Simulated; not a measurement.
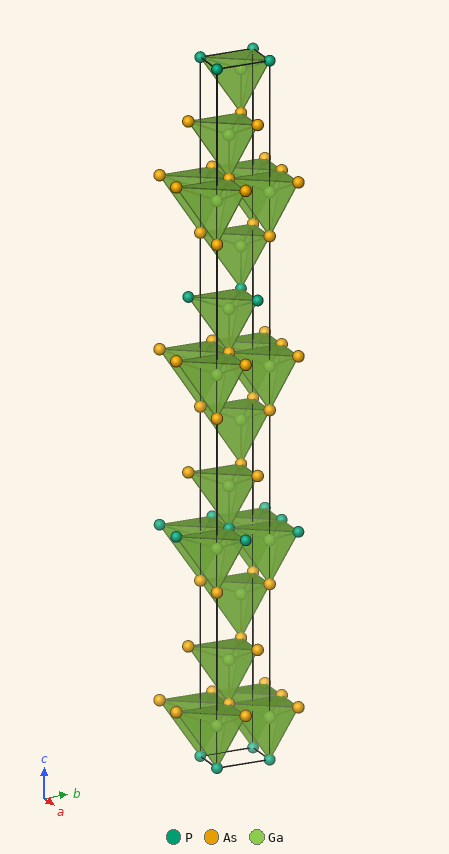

Structure drawing (polyhedral), viewed slightly off an axis. The edges of the conventional unit cell are marked. Some neighbours outside the box are added.

Ga₄As₃P, space group R3m (No. 160), a = 3.970 Å, b = 3.970 Å, c = 38.866 Å, α = 90.00°, β = 90.00°, γ = 120.00°. The model was built from a structure type filled with these elements by a generator (whether the compound takes this form wasn't checked). Earlier steps of the study, as a rule a relaxation of our own, may have changed the cell and positions, so they can lie some per cent off the listed ones. It went into a calculation with the program.

This one geometry was computed with an electronic-structure code (DFT, plane waves, PAW) at four levels of theory: PBE0, HSE06, r2SCAN and PBE. It was relaxed beforehand with r2SCAN.

Which level gives the highest pressure at this volume, and what does that say about its equilibrium volume?

Answer. Highest: PBE (2.7 GPa), which points to the largest equilibrium volume. Lowest, with the smallest volume: r2SCAN (0.0 GPa). Levels within 0.5 GPa of each other can't be told apart.

How does the band gap change with the level of theory?

Answer. PBE: a gap of 0.72 eV, direct; r2SCAN: a gap of 1.20 eV, direct; HSE06: a gap of 1.63 eV, direct; PBE0: a gap of 2.26 eV, direct.

Collect the results in a table.

Answer.
| level | cutoff (eV) | k-mesh of the run's cell | gap (eV) | pressure (GPa) |
| --- | --- | --- | --- | --- |
| PBE0 | 420 | 4×4×4 | 2.26 | 0.6 |
| HSE06 | 420 | 4×4×4 | 1.63 | 0.8 |
| r2SCAN | 500 | 8×8×8 | 1.20 | 0.0 |
| PBE | 420 | 8×8×8 | 0.72 | 2.7 |

Gaps are taken on the k-mesh, the band path or extra points of each run.

Wall time of the runs with 8 atoms in the input: PBE band structure, 30 s; r2SCAN single point, 45 s; HSE06 single point, 5 min; PBE0 single point, 5.1 min. They ran on 4 threads of Arm Neoverse V1. Launch command: `dft run input.yaml --threads 4 --pin off --max-ram 6451MiB --backend cpu --events-out ev --progress --plain --runs-dir out`. This isn't a like-for-like benchmark. The hosts were shared, and the program was a development build.
